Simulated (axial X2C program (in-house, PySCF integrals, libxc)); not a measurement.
**Relativistic diatomic calculation for HsAu**

System: HsAu, single determinant with M_S = 5/2 and |Λ| = 0.
Method: HF, spin-free X2C-1e, Hs dyall-cv3z, Au dyall-cv3z (cores contracted) (axial X2C program (in-house, PySCF integrals, libxc)).

Results in brief:

- outcome: converged
- bond length rₑ: 2.737 Å
- ωₑ: 121.3 cm⁻¹
- energy at the minimum: −61611.84676 hartree
- depth below the fragments: 0.73 eV
- largest ⟨S²⟩ along the curve: 8.88
- hardware: 2 threads of Intel Xeon @ 2.90GHz (Ice Lake), 192 GiB of memory available, shared host
- wall time: 29 s (CPU time 59 s)
- peak memory: 3.3 GiB

Remarks:

Hartree–Fock lacks correlation, so it usually binds too weakly.

Input:
```
{"zs": [108, 79], "q": 0, "bas": ["dyall-cv3z", "dyall-cv3z"], "levels": ["PBE0", "HF", "TPSSh", "PW91", "BHandHLYP"], "cc": true, "r0": 2.58, "thr": -2.0, "nmax": 140}
```

The line is the task of a batch: nuclear charges, charge, bases, the levels to run, a first guess of the distance and further settings. This report covers HF without spin-orbit coupling. The log is that of the reference distance 2.56 Å.

The run was one of a batch that the task file lists, launched with:
```bash
python <driver script> task.json out
```

Log:
```
spin-free X2C-1e  HF
basis functions 399  fitting functions 1793  grid points 5802
iter        total energy     max residual
   1     -61611.747473416     2.03e+00
   2     -61611.834741264     1.58e-02
   3     -61611.838294062     2.03e-02
   4     -61611.841407721     2.70e-03
   5     -61611.841915614     1.15e-03
   6     -61611.842044136     6.00e-04
   7     -61611.842092181     3.76e-04
   8     -61611.842104660     3.32e-04
   9     -61611.842115312     2.19e-04
  10     -61611.842120688     1.11e-04
  11     -61611.842121911     6.55e-05
  12     -61611.842122359     2.56e-05
  13     -61611.842122447     1.31e-05
  14     -61611.842122489     6.63e-06
  15     -61611.842122510     3.19e-06
  16     -61611.842122514     1.81e-06
  17     -61611.842122516     1.21e-06
converged
one-electron -87028.00365714  Coulomb 24669.46418645  exact exchange -1016.95107510  xc functional 0.00000000  nuclear repulsion 1763.64842327
correlated 19  virtual 421  natural virtual 140  E(MP2) -0.606094622  MP2 remainder -0.029215110
iter   CCSD correlation   residual
   1     -0.520611974   1.91e-01
   2     -0.537354575   8.44e-02
   3     -0.541826170   3.58e-02
   4     -0.542274956   1.86e-02
   5     -0.542574168   9.27e-03
   6     -0.542743406   4.61e-03
   7     -0.542741796   2.19e-03
   8     -0.542750811   9.14e-04
   9     -0.542751416   4.33e-04
  10     -0.542750897   2.12e-04
  11     -0.542748278   9.87e-05
  12     -0.542748836   4.49e-05
  13     -0.542748304   2.29e-05
  14     -0.542748374   9.76e-06
  15     -0.542748379   5.04e-06
(T) -0.02907501228257781  T1 0.0398  D1 0.1161  max T2 0.049
```

The points of the curve:

```tsv
R (Å)	E (hartree)	dipole (D; origin at the first atom, positive when the second is positive)	highest filled (eV)	lowest empty (eV)
2.227	−61611.779154	−1.04	−6.81	0.36
2.330	−61611.810782	−1.19	−6.80	0.39
2.406	−61611.825976	−1.32	−6.79	0.40
2.483	−61611.835970	−1.47	−6.77	0.41
2.560	−61611.842123	−1.64	−6.76	0.41
2.650	−61611.845779	−1.86	−6.74	0.42
2.739	−61611.846757	−2.10	−6.72	0.42
2.854	−61611.845441	−2.41	−6.71	0.42
2.995	−61611.841608	−2.74	−6.72	0.40
3.200	−61611.834639	−2.85	−6.83	0.21
3.482	−61611.826917	−2.10	−7.16	−0.02
3.840	−61611.822348	−1.05	−7.51	−0.16
```

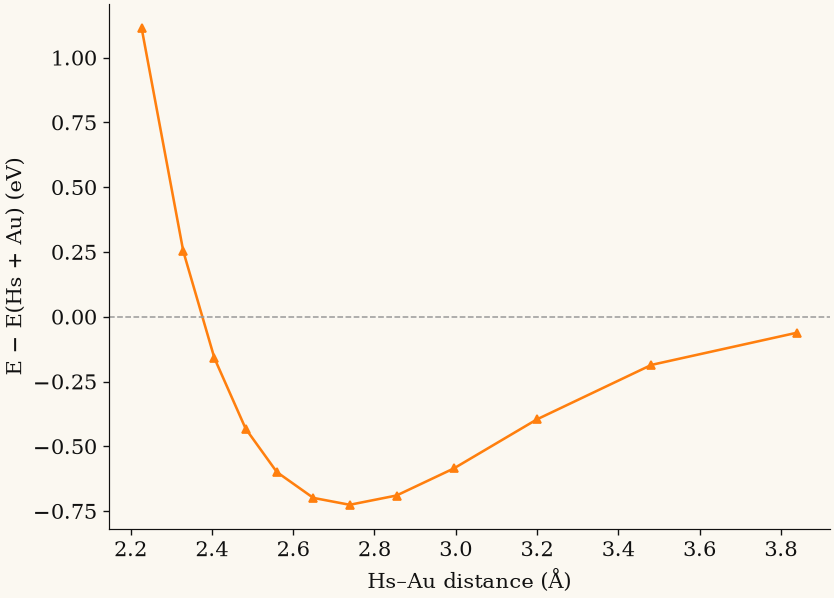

*Energy at 12 bond lengths, for one set of occupations held fixed; the line joins the points.*

A polynomial of degree 6 through 9 points gives rₑ = 2.737 Å, ωₑ = 121.3 cm⁻¹, ωₑxₑ = 0.35 cm⁻¹ and Bₑ = 0.01976 cm⁻¹. The minimum lies 0.73 eV below Hs + Au, each computed as one determinant at the same level.

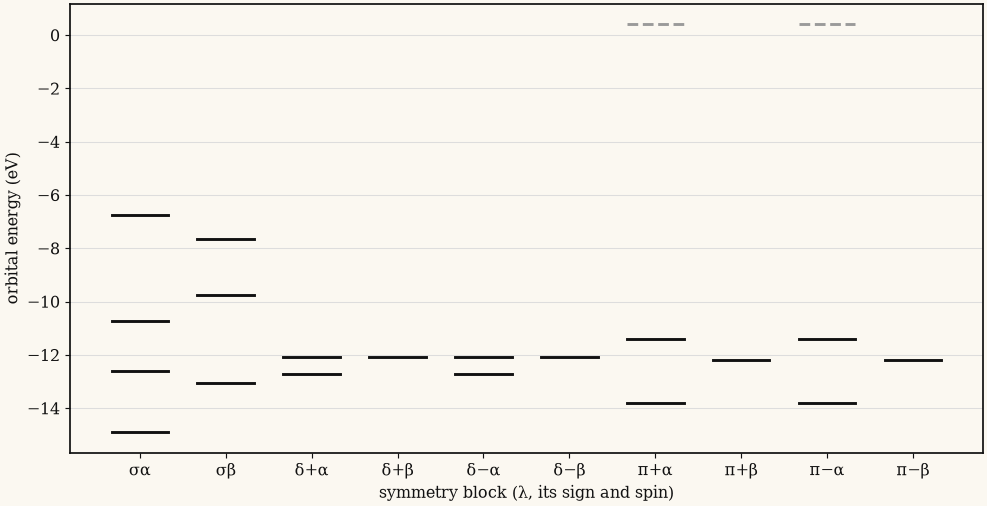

*Orbital energies near the frontier at 2.56 Å, filled (solid) and empty (dashed); a label such as π−α means λ = −1 and α spin.*

The highest filled orbital (σα; 47 % Au s, 39 % Hs p) lies at −6.76 eV, the lowest empty one (π+α; 73 % Hs p, 26 % Au p) at 0.41 eV.
